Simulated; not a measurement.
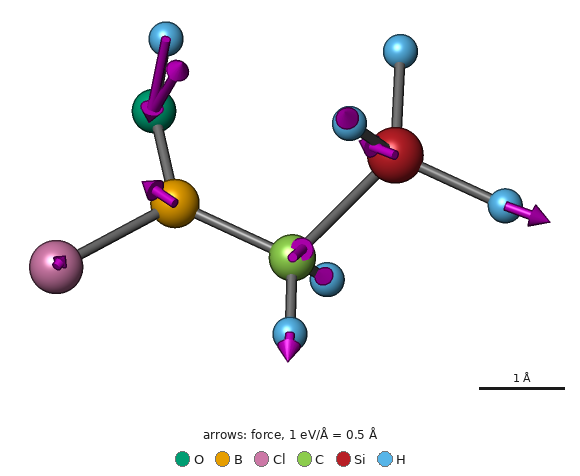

Starting geometry of CH6BClOSi (coarse preliminary run) with the computed forces as purple arrows. A ball-and-stick model, seen at a tilt.

The start comes from a force field.

Theory: RKS PBE-D4/def2-SVP.

The input:
```yaml
crystal:
  periodic: [false, false, false]
  atoms:
    - {symbol: O, position_ang: [-0.030000, 0.702600, 2.044200]}
    - {symbol: B, position_ang: [0.661200, -0.182900, 1.181600]}
    - {symbol: Cl, position_ang: [2.393200, -0.562000, 1.560000]}
    - {symbol: C, position_ang: [0.014000, -0.904100, -0.030900]}
    - {symbol: Si, position_ang: [-0.589600, 0.324700, -1.332000]}
    - {symbol: H, position_ang: [0.065600, 1.652700, 1.619700]}
    - {symbol: H, position_ang: [0.662300, -1.638300, -0.492900]}
    - {symbol: H, position_ang: [-0.912000, -1.440800, 0.344200]}
    - {symbol: H, position_ang: [-1.532500, 1.303700, -0.673700]}
    - {symbol: H, position_ang: [0.589500, 1.055700, -1.791500]}
    - {symbol: H, position_ang: [-1.256200, -0.368200, -2.407900]}
basis:
  gaussian: {orbitals: def2-SVP}
hamiltonian: {xc: pbe, dispersion: d4}
relax: {f_tol: 0.03, max_steps: 200}
```

Run as
```bash
dft run in.yaml --threads 4 --pin off --events-out ev --progress --plain --max-ram 10444MiB
```

What follows when this structure is relaxed?

It isn't relaxed: the largest force vector, on O1, is 2.88 eV/Å. The final displacements have little in common with the starting forces (cosine between the two patterns 0.27). Over 13 accepted moves (15 points after the start) the energy falls by 0.816 eV. Largest force component: 2.3 eV/Å at the start, 0.029 eV/Å at the end. The line search rejected the trial steps at points 10, 12 of the run, counted from 0. The largest move after the best rigid fit is that of H6, 1.37 Å. By element the largest moves are H 1.37 Å, Cl 0.96 Å, O 0.25 Å, Si 0.19 Å, C 0.18 Å, B 0.18 Å. Some distances before and after: O1–H6 1.045 → 0.976 Å, Si5–H11 1.443 → 1.506 Å, O1–B2 1.416 → 1.360 Å, Si5–H10 1.461 → 1.505 Å. Among the angles between lasting bonds that change: B2–O1–H6 106.0° → 112.3°, C4–Si5–H10 106.5° → 110.4°, H10–Si5–H11 112.2° → 108.6°. Among other motions, groups turn about O1–B2 by about 90°, B2–C4 by about 35°.

Time and hardware: a run of the calculation behind this (11 atoms in its input) needed 23 s (wall time) on 4 threads of Arm Neoverse V1. The host was shared, so the time is rough. The program was a development build.
